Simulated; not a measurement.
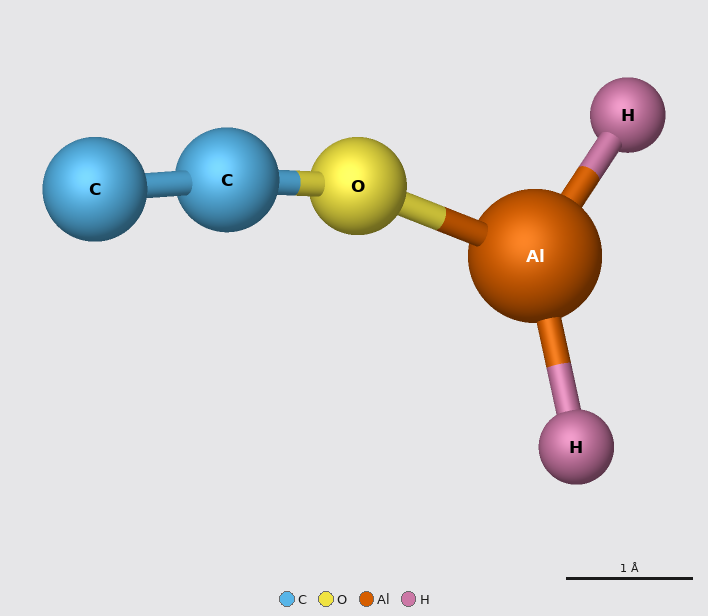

The picture shows a molecular structure as a ball-and-stick model. Every bond is drawn as one stick, whatever its order.

Charge 0, doublet.

Identify the structure.

Formula C2H2AlO. It is an open-shell species. All atoms lie on one plane. Coordination, clear cases only: 1 C linear; 1 Al trigonal planar.

More results for the same structure follow; atom numbers are the same in all pictures, views and colours differ. Computed geometry: PBE0-D4/def2-TZVP optimisation. No frequency run is at hand to confirm it as a minimum.

## Electronic properties

No frequency run is at hand to confirm it as a minimum. Properties computed with UHF-CCSD(T), frozen core/def2-TZVPP.

Give the ⟨S²⟩ of the determinant at this level.

Answer. 0.763.

Estimate the T1 diagnostic.

Answer. 0.022.

## Dipole moment

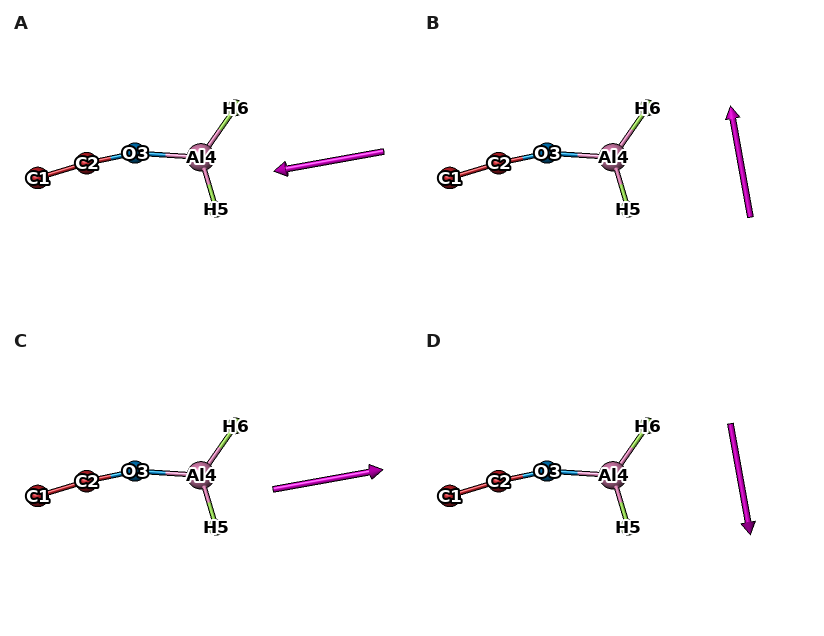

The same molecule four times, each with an arrow. No frequency run is at hand to confirm it as a minimum. Level of theory: UKS PBE0-D4/def2-TZVP.

Which arrow points along the dipole moment, from the negative to the positive end?

Answer. C. The dipole moment is 5.92 D; it points from the side of C1 to the side of H6 (the outermost atoms at the two ends).

## Charges

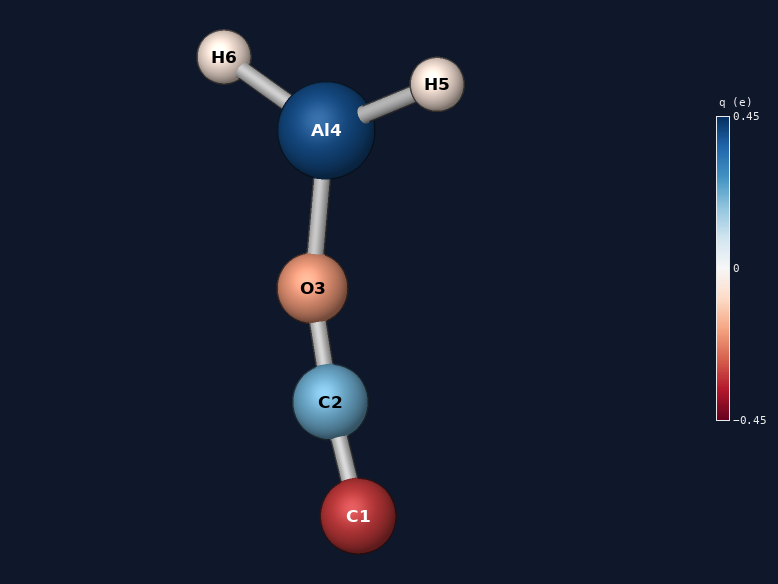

Atoms are coloured by their Mulliken charges. No frequency run is at hand to confirm it as a minimum. Level of theory: UKS PBE0-D4/def2-TZVP.

List the Mulliken charges.

```json
{"atom": "C1", "value (e)": "−0.32"}
{"atom": "C2", "value (e)": "0.22"}
{"atom": "O3", "value (e)": "−0.19"}
{"atom": "Al4", "value (e)": "0.40"}
{"atom": "H5", "value (e)": "−0.05"}
{"atom": "H6", "value (e)": "−0.06"}
```

Mulliken values depend strongly on the basis set and can even reverse the polarity of a bond.

Wall times with 6 atoms in the input: CCSD(T)/def2-TZVPP, 98 s; PBE0-D4/def2-TZVP, 3.7 min. They ran on 2 threads of Arm Neoverse V2. Launch command: `dft run in.yaml --threads 2 --pin off --events-out ev --progress --plain --max-ram 4352MiB`. This isn't a like-for-like benchmark. The hosts were shared with other jobs. The program was a development build.
